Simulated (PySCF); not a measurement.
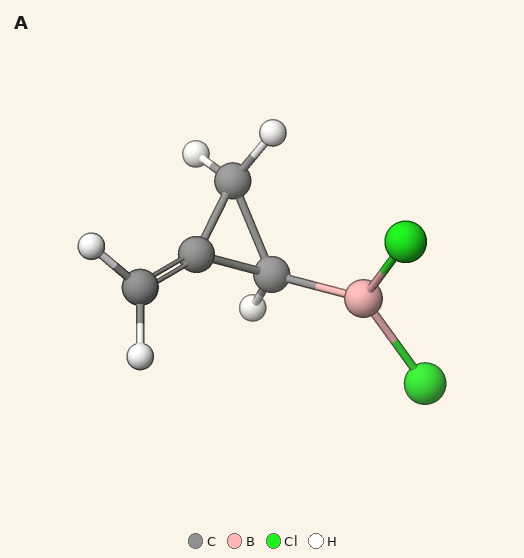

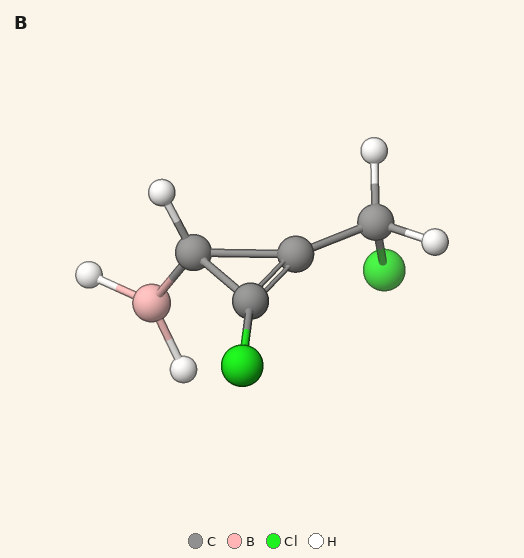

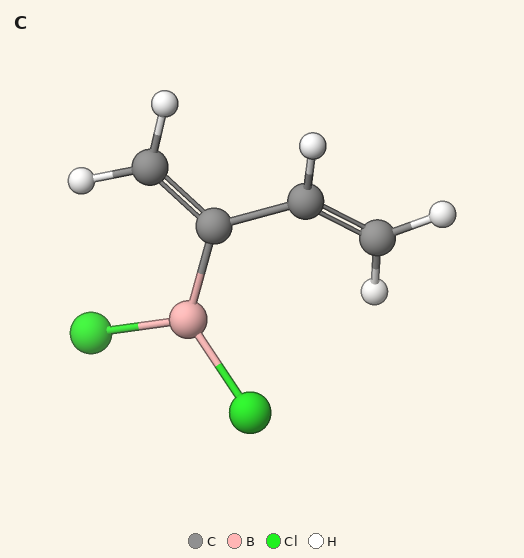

3 stationary structures of one formula. Geometries: GFN2-xTB. Electronic energies: PBE0/pcSseg-1 (PySCF 2.14.0), without zero-point energy. No frequency run is at hand to confirm each as a minimum. Each is one conformer, not always the lowest.

**Which structure is the most stable?**

C is lowest; A lies 35.4 kJ/mol above it, B lies 421.8 kJ/mol above it. A is `C=C1C[C@H]1B(Cl)Cl`, B is `B[C@H]1C(Cl)=C1CCl`, C is `C=CC(=C)B(Cl)Cl`.

The geometry is semi-empirical. Around B such bond lengths and angles can be off by a tenth of an ångström or more and by several degrees, and values that hang on the shape move with them.

Run times: 3 timed runs behind this (PBE0/pcSseg-1 NMR shielding; inputs of 12 atoms) needed 26 to 34 s of wall time each, on one thread of Arm Neoverse V1. The hosts were shared with other jobs, which can slow a run.
